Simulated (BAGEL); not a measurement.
# SiH3Cl (chlorosilane): RI-MP2/aug-cc-pVDZ (density fitting with qzvpp-jkfit)

Aim: the energy change on altering one bond length of SiH3Cl (chlorosilane) at RI-MP2/aug-cc-pVDZ (density fitting with qzvpp-jkfit), from 2 runs. 

The results are computed with BAGEL 1.2.2.

19 further runs of the same task are left out: 4 that didn't finish, 15 set aside as unsound or not needed.

## Step 1: The structure to begin with

SiH3Cl: 5 atoms, total charge 0, spin state singlet. SMILES: `[SiH3]Cl`. The coordinates come from a PBE0-D4/def2-TZVP relaxation.

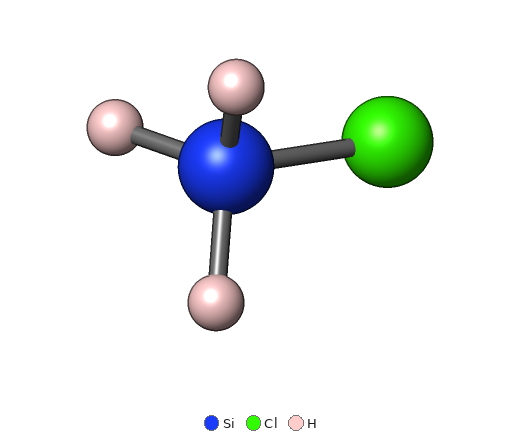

The structure, seen from a chosen angle (silicon blue, chlorine green, hydrogen pink).

## Step 2: The energy at RI-MP2/aug-cc-pVDZ (density fitting with qzvpp-jkfit)

Contents of job.json:

```json
{ "bagel" : [

{
  "title" : "molecule",
  "basis" : "aug-cc-pvdz.json",
  "df_basis" : "qzvpp-jkfit",
  "angstrom" : true,
  "geometry" : [
    { "atom" : "Si", "xyz" : [      -0.112000,       0.018600,      -0.030900 ] },
    { "atom" : "Cl", "xyz" : [       1.838300,      -0.513500,       0.329900 ] },
    { "atom" : "H", "xyz" : [      -0.950900,      -0.488300,       1.079100 ] },
    { "atom" : "H", "xyz" : [      -0.534700,      -0.585700,      -1.314900 ] },
    { "atom" : "H", "xyz" : [      -0.190800,       1.495400,      -0.104700 ] }
  ]
},

{ "title" : "hf" },

{ "title" : "mp2", "ncore" : 10 }

]}
```

The basis set aug-cc-pVDZ is read from a file made from the Basis Set Exchange's data (not shown).

Launch:

```bash
$ BAGEL_NUM_THREADS=1 BAGEL job.json > job.out
```

What it wrote:

```text
* using 1 threads per process

  ===============================================================
  ===============================================================

  *** Geometry ***

  { "atom" : "Si", "xyz" : [     -0.211649,      0.035149,     -0.058393 ] },
  { "atom" : "Cl", "xyz" : [      3.473884,     -0.970374,      0.623421 ] },
  { "atom" : "H", "xyz" : [     -1.796941,     -0.922753,      2.039203 ] },
  { "atom" : "H", "xyz" : [     -1.010437,     -1.106813,     -2.484801 ] },
  { "atom" : "H", "xyz" : [     -0.360560,      2.825896,     -0.197854 ] },

  Number of auxiliary basis functions:      310

  Since a DF basis is specified, we compute 2- and 3-index integrals:
    o Being stored without compression. Storage requirement is 0.016 GB

  Number of basis functions:       81
  Number of electrons      :       34

    * METHOD: MOLECULE                             0.10

  *** RHF ***

  === Nuclear Repulsion ===
    86.3372182166

      * DIIS with orbital gradients will be used.

  === RHF iteration (aug-cc-pvdz.json) ===
      0       -750.14635237          0.01122296           0.03
      1       -750.21511960          0.00444417           0.03
      2       -750.22479597          0.00114777           0.03
      3       -750.22549916          0.00013732           0.03
      4       -750.22550611          0.00003870           0.03
      5       -750.22550691          0.00000804           0.03
      6       -750.22550695          0.00000184           0.03
      7       -750.22550695          0.00000052           0.03
      8       -750.22550695          0.00000015           0.03
      9       -750.22550695          0.00000004           0.03
     10       -750.22550695          0.00000001           0.03
    * SCF iteration converged.

    * Permanent dipole moment:
           (    0.578480,    -0.157872,     0.107098) a.u.

    * METHOD: HF                                   0.40

  *** RHF ***

  === Nuclear Repulsion ===
    86.3372182166

      * DIIS with orbital gradients will be used.

  === RHF iteration (aug-cc-pvdz.json) ===
      0       -750.22550695          0.00000000           0.03
    * SCF iteration converged.

    * Permanent dipole moment:
           (    0.578480,    -0.157872,     0.107098) a.u.

  === DF-MP2 calculation ===

    * freezing 10 orbitals
    * 3-index integral transformation done
    * assembly done

      MP2 correlation energy:   -0.2561474934      0.01

      MP2 total energy:       -750.4816544481

    * METHOD: MP2                                  0.07

  ===============================================================
```

Wall time 0.71 s (1 thread of Arm Neoverse V1, shared host).

## Step 3: The distorted shape at the same level

Contents of job.json:

```json
{ "bagel": [

{
  "title": "molecule",
  "basis": "aug-cc-pvdz.json",
  "df_basis": "qzvpp-jkfit",
  "angstrom": true,
  "geometry": [
    { "atom": "Si", "xyz": [      -0.017442,      -1.753530,       0.057658 ] },
    { "atom": "Cl", "xyz": [       1.932858,      -2.285630,       0.418458 ] },
    { "atom": "H", "xyz": [      -0.856342,      -2.260430,       1.167658 ] },
    { "atom": "H", "xyz": [      -0.440142,      -2.357830,      -1.226342 ] },
    { "atom": "H", "xyz": [      -0.190800,       1.495400,      -0.104700 ] }
  ]
},

{ "title": "hf" },

{ "title": "mp2", "ncore": 10 }

]}
```

The basis set aug-cc-pVDZ is read from a file made from the Basis Set Exchange's data (not shown).

Launch:

```bash
$ BAGEL_NUM_THREADS=1 BAGEL job.json > job.out
```

What it wrote:

```text
* using 1 threads per process

  ===============================================================
  ===============================================================

  *** Geometry ***

  { "atom" : "Si", "xyz" : [     -0.032961,     -3.313691,      0.108958 ] },
  { "atom" : "Cl", "xyz" : [      3.652572,     -4.319215,      0.790771 ] },
  { "atom" : "H", "xyz" : [     -1.618252,     -4.271594,      2.206554 ] },
  { "atom" : "H", "xyz" : [     -0.831748,     -4.455653,     -2.317451 ] },
  { "atom" : "H", "xyz" : [     -0.360560,      2.825896,     -0.197854 ] },

  Number of auxiliary basis functions:      310

  Since a DF basis is specified, we compute 2- and 3-index integrals:
    o Being stored without compression. Storage requirement is 0.016 GB

  Number of basis functions:       81
  Number of electrons      :       34

    * METHOD: MOLECULE                             0.09

  *** RHF ***

  === Nuclear Repulsion ===
    82.3809961445

      * DIIS with orbital gradients will be used.

  === RHF iteration (aug-cc-pvdz.json) ===
      0       -749.90718179          0.01433836           0.03
      1       -749.99650201          0.00853020           0.03
      2       -750.02869295          0.00131598           0.03
      3       -750.02975002          0.00028481           0.03
      4       -750.02981044          0.00007536           0.03
      5       -750.02981555          0.00002192           0.03
      6       -750.02981606          0.00000546           0.03
      7       -750.02981609          0.00000172           0.03
      8       -750.02981609          0.00000046           0.03
      9       -750.02981609          0.00000015           0.03
     10       -750.02981609          0.00000003           0.02
     11       -750.02981609          0.00000001           0.03
    * SCF iteration converged.

    * Permanent dipole moment:
           (    0.310401,     1.347811,    -0.000818) a.u.

    * METHOD: HF                                   0.40

  *** RHF ***

  === Nuclear Repulsion ===
    82.3809961445

      * DIIS with orbital gradients will be used.

  === RHF iteration (aug-cc-pvdz.json) ===
      0       -750.02981609          0.00000000           0.02
    * SCF iteration converged.

    * Permanent dipole moment:
           (    0.310401,     1.347812,    -0.000818) a.u.

  === DF-MP2 calculation ===

    * freezing 10 orbitals
    * 3-index integral transformation done
    * assembly done

      MP2 correlation energy:   -0.2813293663      0.01

      MP2 total energy:       -750.3111454577

    * METHOD: MP2                                  0.07

  ===============================================================
```

Wall time 0.68 s (1 thread of Arm Neoverse V1, shared host).

## Step 4: Outcome

Level: RI-MP2/aug-cc-pVDZ (density fitting with qzvpp-jkfit), 10 core orbitals frozen.

| quantity | value |
| --- | --- |
| first shape: total energy | -750.48165 Eh |
| first shape: correlation energy (10 core orbitals frozen) | -256.1 mEh |
| distorted shape: total energy | -750.31115 Eh |
| distorted shape: correlation energy (10 core orbitals frozen) | -281.3 mEh |
| energy change with the Si1–H5 bond stretched from 1.481 to 3.258 Å | 4.640 eV |

One bond (distorted shape) is far stretched, which a spin-restricted single reference describes badly; perturbation theory on it can break down and give far too much correlation. With the Si1–H5 bond stretched from 1.481 to 3.258 Å the energy rises by 4.64 eV (107 kcal/mol). The first shape isn't relaxed at this level, so the change isn't measured from a minimum. A restricted reference can't describe the breaking bond well at this length.
